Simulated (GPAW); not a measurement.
# A W chain with a Pt atom bridging one bond: relaxation, then transmission at several levels

How well does a W chain with a Pt atom bridging one bond conduct once its atoms have relaxed, and how much do cheaper levels lose?

Main program and level: GPAW 26.7.0; GPAW LCAO, PAW setups; relaxation of the junction within the symmetry of its start, lead ends held, in the first sound run; inputs show where later runs differ.

**1. Starting point**

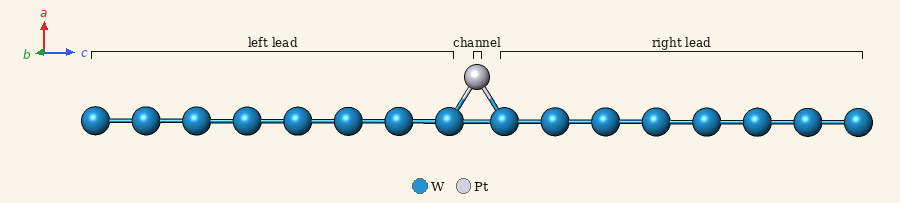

The cell as given, from the side, with the c axis across the page (tungsten blue, platinum light grey).

The cell holds 17 atoms: 16 W and 1 Pt. Cell: a = 9.000 Å, b = 9.000 Å, c = 36.200 Å, α = 90.0°, β = 90.0°, γ = 90.0°. Regions: left lead, 8 atoms (8 W); channel, 1 atom (1 Pt); right lead, 8 atoms (8 W). Vacuum lies along a and b. The structure is stacked along c, and the current runs across the ab planes.

**2. Relaxation**

Transmission follows bond lengths closely, so the atoms between the held lead ends are relaxed first, within whatever symmetry the start has.

Input file run.py:

```python
import json
from ase import Atoms
from ase.constraints import FixAtoms
from ase.optimize import BFGS
from gpaw import GPAW, FermiDirac

device = Atoms(
    ['W', 'W', 'W', 'W', 'W', 'W', 'W', 'W', 'Pt', 'W', 'W', 'W', 'W', 'W', 'W', 'W', 'W'],
    positions=[
        [4.50000, 4.50000, 1.12500],
        [4.50000, 4.50000, 3.37500],
        [4.50000, 4.50000, 5.62500],
        [4.50000, 4.50000, 7.87500],
        [4.50000, 4.50000, 10.12500],
        [4.50000, 4.50000, 12.37500],
        [4.50000, 4.50000, 14.62500],
        [4.50000, 4.50000, 16.87500],
        [6.46763, 4.50000, 18.10000],
        [4.50000, 4.50000, 19.32500],
        [4.50000, 4.50000, 21.57500],
        [4.50000, 4.50000, 23.82500],
        [4.50000, 4.50000, 26.07500],
        [4.50000, 4.50000, 28.32500],
        [4.50000, 4.50000, 30.57500],
        [4.50000, 4.50000, 32.82500],
        [4.50000, 4.50000, 35.07500]],
    cell=[[9.0, 0.0, 0.0], [0.0, 9.0, 0.0], [0.0, 0.0, 36.2]],
    pbc=True)

device.set_constraint(FixAtoms([0, 1, 2, 3, 4, 5, 6, 10, 11, 12, 13, 14, 15, 16]))
device.calc = GPAW(mode='lcao', basis='dzp', xc='PBE', h=0.18,
                   kpts={'size': (1, 1, 2), 'gamma': True},
                   symmetry={'tolerance': 1e-3, 'extra_ids': [1, 1, 1, 1, 1, 1, 1, 0, 0, 0, 1, 1, 1, 1, 1, 1, 1]},
                   occupations=FermiDirac(0.1), maxiter=250,
                   mixer=dict(beta=0.1, nmaxold=8, weight=100.0),
                   convergence=dict(density=0.0001), txt='relax.txt')
path = []
opt = BFGS(device, maxstep=0.15)
opt.attach(lambda: path.append((device.get_potential_energy(), device.positions.tolist(), device.get_forces().tolist())))
relaxed = bool(opt.run(fmax=0.05, steps=50))
json.dump(dict(relaxed=relaxed, path=path, positions=device.positions.tolist(), moments=device.get_magnetic_moments().tolist(),
               forces=device.get_forces(apply_constraint=False).tolist()), open('result.json', 'w'))
```

Run with:

```sh
$ OMP_NUM_THREADS=1 OPENBLAS_NUM_THREADS=1 python run.py
```

Output:

```text
Step          Energy          fmax
BFGS:    0      -89.995583        5.808026
BFGS:    1      -90.472216        1.224671
BFGS:    2      -90.507113        0.540025
BFGS:    3      -90.524875        0.425982
BFGS:    4      -90.532571        0.310267
BFGS:    5      -90.537328        0.276938
BFGS:    6      -90.539248        0.162984
BFGS:    7      -90.540280        0.152087
BFGS:    8      -90.542805        0.522138
BFGS:    9      -90.546975        0.473553
BFGS:   10      -90.613632        0.912445
BFGS:   11      -90.681930        1.561122
BFGS:   12      -90.774736        0.560786
BFGS:   13      -90.915580        0.665207
BFGS:   14      -91.079279        0.600581
BFGS:   15      -91.233186        0.473065
[...]
BFGS:   25      -92.160022        2.161429
BFGS:   26      -92.191522        2.171329
BFGS:   27      -92.307575        2.133833
BFGS:   28      -92.457155        1.890057
BFGS:   29      -92.637012        1.206073
BFGS:   30      -92.729552        0.216913
BFGS:   31      -92.731576        0.077284
BFGS:   32      -92.732076        0.036059
```

Elapsed: 77 min, on 1 thread of Arm Neoverse V1, shared host; peak memory 1.9 GiB.

Step by step (22 of 33):

```csv
step,energy less that of the first step (eV),largest force (eV/Å)
1,0.0000,5.8080
3,-0.5110,0.5400
4,-0.5235,0.4260
6,-0.5272,0.2769
7,-0.5272,0.1630
9,-0.5279,0.5221
10,-0.5325,0.4736
12,-0.6797,1.5611
13,-0.7676,0.5608
15,-1.0724,0.6006
16,-1.2212,0.4731
18,-1.4606,0.8210
19,-1.5850,0.7134
21,-1.8374,0.4441
22,-1.9488,0.5878
24,-2.1109,1.3879
25,-2.1479,1.8151
27,-2.1979,2.1713
28,-2.3150,2.1338
30,-2.6586,1.2061
31,-2.7669,0.2169
33,-2.7683,0.0361
```

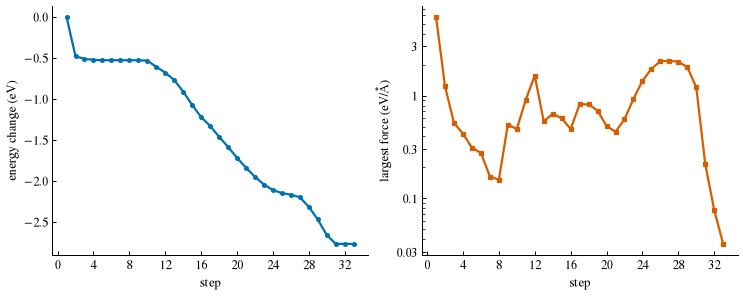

Energy and largest force along the relaxation.

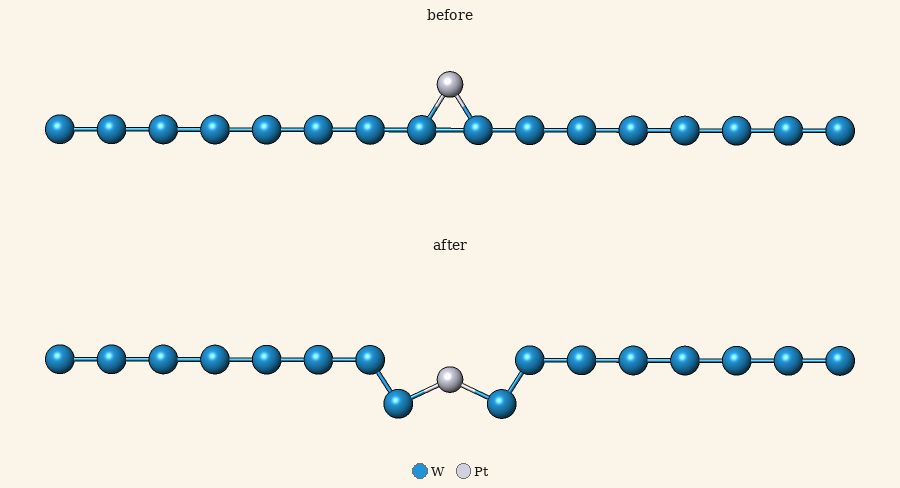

The structure before and after the relaxation, drawn at the same scale.

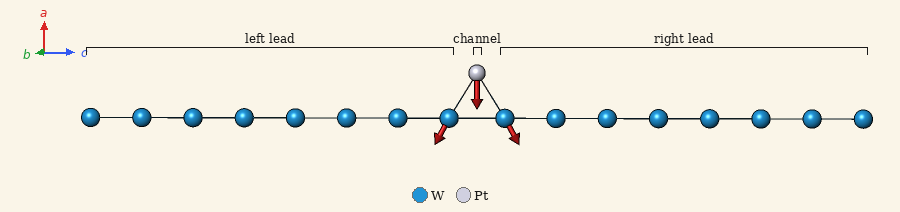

Displacements in the relaxation, scaled; the longest in the cell stands for 2.81 Å.

The atoms that moved most (Å):

```csv
atom,dx,dy,dz,length
Pt9,-2.808,0.000,0.000,2.808
W10,-1.889,0.000,1.026,2.150
W8,-1.889,0.000,-1.026,2.150
```

The relaxed structure:

```cif
data_structure
_symmetry_space_group_name_H-M 'P 1'
_symmetry_Int_Tables_number 1
_cell_length_a 9.0000
_cell_length_b 9.0000
_cell_length_c 36.2000
_cell_angle_alpha 90.000
_cell_angle_beta 90.000
_cell_angle_gamma 90.000
_cell_volume 2932.20
loop_
_atom_site_label
_atom_site_type_symbol
_atom_site_fract_x
_atom_site_fract_y
_atom_site_fract_z
_atom_site_occupancy
W1 W 0.50000 0.50000 0.03108 1
W2 W 0.50000 0.50000 0.09323 1
W3 W 0.50000 0.50000 0.15539 1
W4 W 0.50000 0.50000 0.21754 1
W5 W 0.50000 0.50000 0.27970 1
W6 W 0.50000 0.50000 0.34185 1
W7 W 0.50000 0.50000 0.40401 1
W8 W 0.29007 0.50000 0.43782 1
Pt9 Pt 0.40662 0.50000 0.50000 1
W10 W 0.29007 0.50000 0.56218 1
W11 W 0.50000 0.50000 0.59599 1
W12 W 0.50000 0.50000 0.65815 1
W13 W 0.50000 0.50000 0.72030 1
W14 W 0.50000 0.50000 0.78246 1
W15 W 0.50000 0.50000 0.84461 1
W16 W 0.50000 0.50000 0.90677 1
W17 W 0.50000 0.50000 0.96892 1
```

The relaxation lowered the energy of the cell by 2.77 eV (energies extrapolated to zero smearing; the optimiser's log prints free energies). The largest force left on a free atom is 0.036 eV/Å.

**3. GPAW, dzp**

Localised orbitals split the wire into layers that couple to their neighbours alone, which is what the Green's function method needs; double zeta with polarisation is the usual level for numbers.

This step: GPAW LCAO, PAW setups; Landauer transmission from Green's functions with principal layers (ASE), zero bias (GPAW 26.7.0).

Input file run.py:

```python
import json
import numpy as np
from ase import Atoms
from ase.transport.calculators import TransportCalculator
from gpaw import GPAW, FermiDirac
from gpaw.lcao.tools import get_lcao_hamiltonian
from scipy.linalg import eigh

# The junction with lead layers at both ends, along the third cell vector
device = Atoms(
    ['W', 'W', 'W', 'W', 'W', 'W', 'W', 'W', 'Pt', 'W', 'W', 'W', 'W', 'W', 'W', 'W', 'W'],
    positions=[
        [4.50000, 4.50000, 1.12500],
        [4.50000, 4.50000, 3.37500],
        [4.50000, 4.50000, 5.62500],
        [4.50000, 4.50000, 7.87500],
        [4.50000, 4.50000, 10.12500],
        [4.50000, 4.50000, 12.37500],
        [4.50000, 4.50000, 14.62500],
        [2.61060, 4.50000, 15.84900],
        [3.65955, 4.50000, 18.10000],
        [2.61060, 4.50000, 20.35100],
        [4.50000, 4.50000, 21.57500],
        [4.50000, 4.50000, 23.82500],
        [4.50000, 4.50000, 26.07500],
        [4.50000, 4.50000, 28.32500],
        [4.50000, 4.50000, 30.57500],
        [4.50000, 4.50000, 32.82500],
        [4.50000, 4.50000, 35.07500]],
    cell=[[9.0, 0.0, 0.0], [0.0, 9.0, 0.0], [0.0, 0.0, 36.2]],
    pbc=True)

# One principal layer of the lead: the first 5 atoms of the device
lead = Atoms(
    ['W', 'W', 'W', 'W', 'W'],
    positions=[
        [4.50000, 4.50000, 1.12500],
        [4.50000, 4.50000, 3.37500],
        [4.50000, 4.50000, 5.62500],
        [4.50000, 4.50000, 7.87500],
        [4.50000, 4.50000, 10.12500]],
    cell=[[9.0, 0.0, 0.0], [0.0, 9.0, 0.0], [0.0, 0.0, 11.25]],
    pbc=True)

settings = dict(mode='lcao', basis='dzp', xc='PBE', h=0.2,
                occupations=FermiDirac(0.1), maxiter=250,
                mixer=dict(beta=0.1, nmaxold=8, weight=100.0),
                convergence=dict(density=0.0001))
energies = np.arange(-2, 2 + 1e-9, 0.025)
eta = 0.0001
n1, n2 = 1, 1
# k and -k transmit alike, so half of the mesh across the current serves
mesh = [(i, j) for i in range(n1) for j in range(n2) if (i, j) <= (-i % n1, -j % n2)]
weights = np.array([1 if (i, j) == (-i % n1, -j % n2) else 2 for i, j in mesh]) / (n1 * n2)

# [... helper functions left out ...]
fermi_lead = ground_state(lead, (1, 1, 10), 'lead.txt')
fermi_device = ground_state(device, (1, 1, 2), 'device.txt')
# [... loop over the mesh left out, but for ...]
        # Shift the lead onto the potential of the device's first layer
        shift = ((H[:, 0, 0] - H0[:, 0, 0]) / S0[0, 0]).real.mean()
# [...]
kT = 8.617333e-5 * 300
bias = [0.1, 0.2, 0.5, 1.0, 1.5, 2.0]
# [... integrals and printing left out ...]
```

Output:

```text
basis functions: device 491, principal layer 145
Fermi level: lead -2.6609 eV, device -2.4673 eV; lead shifted by -0.0025 eV
largest coupling past the next layer 7.88e-06 eV, largest misfit of the first layer 0.096 eV
  E-E_F (eV)   T (one spin)  [channel counts left out]
    -2.000    1.0885e+00
    -1.975    1.0166e+00
    -1.950    9.3294e-01
    -1.925    8.3273e-01
    -1.900    7.1885e-01
    -1.875    6.1821e-01
    -1.850    6.1053e-01
    -1.825    7.9517e-01
    -1.800    1.1184e+00
    -1.775    1.4038e+00
    -1.750    1.5878e+00
    -1.725    1.7019e+00
    -1.700    1.7796e+00
    -1.675    1.8394e+00
    -1.650    1.8863e+00
    -1.625    1.9193e+00
[...]
1.825    1.4828e+00
     1.850    1.5876e+00
     1.875    1.5791e+00
     1.900    8.6172e-01
     1.925    8.0967e-01
     1.950    7.6157e-01
     1.975    7.3217e-01
     2.000    7.6168e-01
conductance at 300 K: 2.0815 G0 a cell; thermopower 0.1544 uV/K
current from the zero-bias T(E) at 0.1 V: 16.089 uA
current from the zero-bias T(E) at 0.2 V: 31.955 uA
current from the zero-bias T(E) at 0.5 V: 76.673 uA
current from the zero-bias T(E) at 1.0 V: 141.31 uA
current from the zero-bias T(E) at 1.5 V: 201.77 uA
current from the zero-bias T(E) at 2.0 V: 263.96 uA
```

It took 4.5 min on 1 thread; peak memory 1.5 GiB.

Numbers from this step:

```yaml
conductance: 2.081 G₀
largest_coupling_past_the_next_principal_layer: 7.88e-6 eV
largest_misfit_of_the_first_principal_layer: 0.09555 eV
shift_that_aligns_the_lead: -0.002472 eV
basis_functions_of_the_junction: 491
basis_functions_of_a_principal_layer: 145
transmission_at_the_fermi_level_one_spin: 2.096
```

One spin. The transmission, zone mean by energy, zero at the Fermi level:

```csv
energy (eV),"transmission, zone mean"
-2.000,1.09
-1.800,1.12
-1.600,1.94
-1.400,1.51
-1.200,1.08
-1.000,0.974
-0.800,1.09
-0.600,1.25
-0.400,1.48
-0.200,1.86
0.000,2.10
0.200,1.92
0.400,1.78
0.600,1.85
0.800,2.13
0.900,2.25
1.000,2.12
1.200,1.66
1.400,1.42
1.600,1.26
1.800,1.35
1.850,1.59
2.000,0.762
```

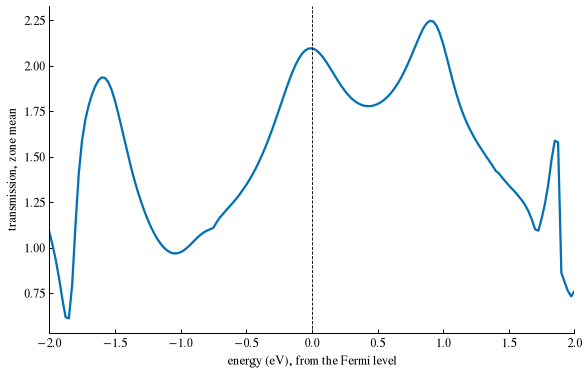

Transmission, zone mean against energy.

Not self-consistent under bias; the bias window is split evenly. Table of current through one cell, from the zero-bias transmission by bias:

```csv
bias (V),"current through one cell, from the zero-bias transmission (μA)"
0.100,16.1
0.200,32.0
0.500,76.7
1.000,141
1.500,202
2.000,264
```

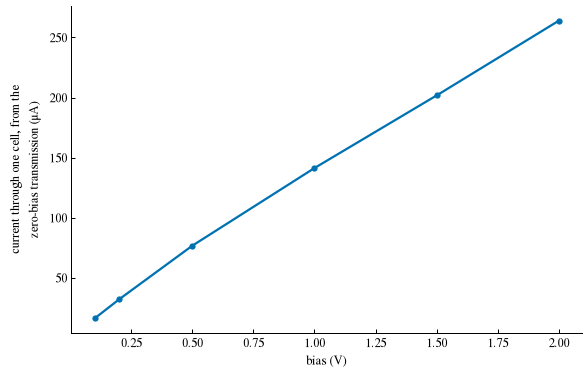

Current through one cell, from the zero-bias transmission, plotted against bias.

Transmission of the three most open eigenchannels against energy, zero at the Fermi level:

```csv
energy (eV),channel 1,channel 2,channel 3
-2.000,0.812,0.166,0.0739
-1.800,0.544,0.431,0.122
-1.600,0.983,0.471,0.457
-1.400,0.989,0.320,0.180
-1.200,0.887,0.163,0.0163
-1.000,0.897,0.0620,0.0120
-0.800,0.997,0.0450,0.0435
-0.600,0.964,0.159,0.113
-0.400,0.947,0.359,0.158
-0.200,0.942,0.735,0.175
0.000,0.996,0.960,0.128
0.200,0.982,0.882,0.0331
0.400,0.983,0.726,0.0609
0.600,0.965,0.721,0.155
0.800,0.934,0.925,0.262
1.000,0.883,0.807,0.422
1.200,0.751,0.664,0.233
1.400,0.850,0.516,0.0514
1.600,0.935,0.312,0.00999
1.800,0.992,0.347,0.00806
2.000,0.675,0.0872,1.8e-5
```

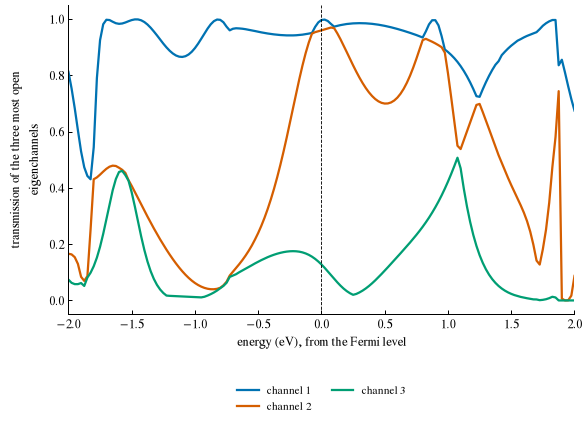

Transmission of the three most open eigenchannels against energy.

Couplings past the next layer reach 7.9e-6 eV, small enough to drop; the matrix elements of the cell's first layer differ from the bulk lead's by up to 0.096 eV. That layer keeps its own values in the calculation, and only beyond it is the lead taken as perfect. The Fermi levels of lead and junction count from different zeros of potential, one for each periodic cell; with both set to zero, the small remaining shift is what aligns them. Without spin-orbit coupling, which is large for these atoms, channel counts and T are those of the scalar-relativistic bands. By hand: G = 2.081 × 77.48 μS = 161 μS, a resistance of 6.20 kΩ; at 0.1 V a linear junction would pass 16.1 μA, and the integral over the bias window gives 16.1 μA.

**4. GPAW, szp: basis = "szp(dzp)"**

The second zeta is dropped, the polarisation orbitals stay.

Changes to run.py since step 3:

```diff
@@ -44,3 +44,3 @@
 
-settings = dict(mode='lcao', basis='dzp', xc='PBE', h=0.2,
+settings = dict(mode='lcao', basis='szp(dzp)', xc='PBE', h=0.2,
                 occupations=FermiDirac(0.1), maxiter=250,
```

Output:

```text
basis functions: device 271, principal layer 80
Fermi level: lead -2.6334 eV, device -2.4458 eV; lead shifted by -0.0086 eV
largest coupling past the next layer 7.88e-06 eV, largest misfit of the first layer 0.106 eV
  E-E_F (eV)   T (one spin)  [channel counts left out]
    -2.000    1.2854e+00
    -1.975    1.2384e+00
    -1.950    1.1881e+00
    -1.925    1.1294e+00
    -1.900    1.0586e+00
    -1.875    9.7596e-01
    -1.850    8.9491e-01
    -1.825    8.6962e-01
    -1.800    1.0121e+00
    -1.775    1.3541e+00
    -1.750    1.7008e+00
    -1.725    1.9320e+00
    -1.700    2.0488e+00
    -1.675    2.1020e+00
    -1.650    2.1170e+00
    -1.625    2.1049e+00
[...]
1.825    1.3865e+00
     1.850    1.3082e+00
     1.875    1.2386e+00
     1.900    8.3913e-01
     1.925    8.3944e-01
     1.950    8.4117e-01
     1.975    8.5775e-01
     2.000    9.0401e-01
conductance at 300 K: 2.0523 G0 a cell; thermopower 0.1869 uV/K
current from the zero-bias T(E) at 0.1 V: 15.864 uA
current from the zero-bias T(E) at 0.2 V: 31.511 uA
current from the zero-bias T(E) at 0.5 V: 75.634 uA
current from the zero-bias T(E) at 1.0 V: 139.4 uA
current from the zero-bias T(E) at 1.5 V: 199.62 uA
current from the zero-bias T(E) at 2.0 V: 260.48 uA
```

The job ended after 2.2 min (1 thread; peak memory 1.4 GiB).

Numbers from this step:

```yaml
conductance: 2.052 G₀
largest_misfit_of_the_first_principal_layer: 0.1058 eV
shift_that_aligns_the_lead: -0.008599 eV
basis_functions_of_the_junction: 271
basis_functions_of_a_principal_layer: 80
transmission_at_the_fermi_level_one_spin: 2.066
```

One spin. The transmission, zone mean by energy, zero at the Fermi level:

```csv
energy (eV),"transmission, zone mean"
-2.0000,1.29
-1.7500,1.70
-1.6500,2.12
-1.5000,1.78
-1.2500,1.13
-1.0000,0.971
-0.7500,1.10
-0.5000,1.32
-0.2500,1.73
0.0000,2.07
0.2500,1.84
0.5000,1.78
0.7500,2.07
0.8500,2.19
1.0000,1.91
1.2500,1.56
1.5000,1.40
1.7500,1.12
1.8250,1.39
2.0000,0.904
```

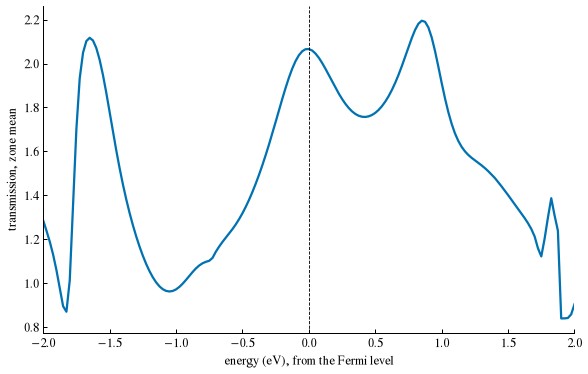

Transmission, zone mean, plotted against energy.

Not self-consistent under bias; the bias window is split evenly. Current through one cell, from the zero-bias transmission against bias:

```csv
bias (V),"current through one cell, from the zero-bias transmission (μA)"
0.100,15.9
0.200,31.5
0.500,75.6
1.000,139
1.500,200
2.000,260
```

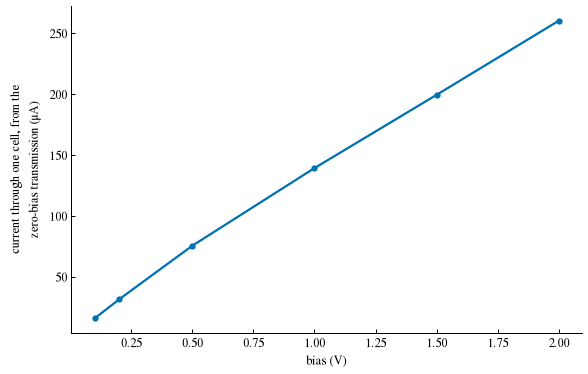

Current through one cell, from the zero-bias transmission against bias.

The transmission of the three most open eigenchannels by energy, zero at the Fermi level:

```csv
energy (eV),channel 1,channel 2,channel 3
-2.000,0.924,0.182,0.148
-1.800,0.544,0.287,0.174
-1.600,0.986,0.544,0.519
-1.400,0.987,0.317,0.128
-1.200,0.886,0.150,0.0145
-1.000,0.899,0.0548,0.0106
-0.800,0.997,0.0506,0.0360
-0.600,0.954,0.171,0.0904
-0.400,0.929,0.381,0.133
-0.200,0.917,0.760,0.152
0.000,0.998,0.935,0.123
0.200,0.971,0.864,0.0404
0.400,0.981,0.717,0.0476
0.600,0.968,0.745,0.129
0.800,0.977,0.944,0.225
1.000,0.902,0.627,0.376
1.200,0.791,0.629,0.157
1.400,0.863,0.573,0.0370
1.600,0.950,0.357,0.00742
1.800,0.996,0.295,0.00645
2.000,0.873,0.0312,4.4e-7
```

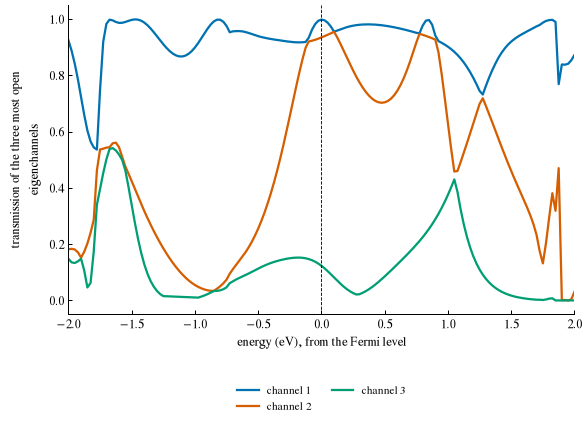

Transmission of the three most open eigenchannels against energy.

The conductance, 2.05 G₀, lies 1.4 % below that of the dzp run.

(Continued in part 2 of 2.)

[Logs are printed without paths, hosts, clocks, repeated set-up lines and the standing remarks that a program may print on its own settings, such as how far it seeks lower states.]

[Hosts, paths, dates, database ids (printed as entryN), source tags and the programs' standing remarks are cut or masked in the printed files.]
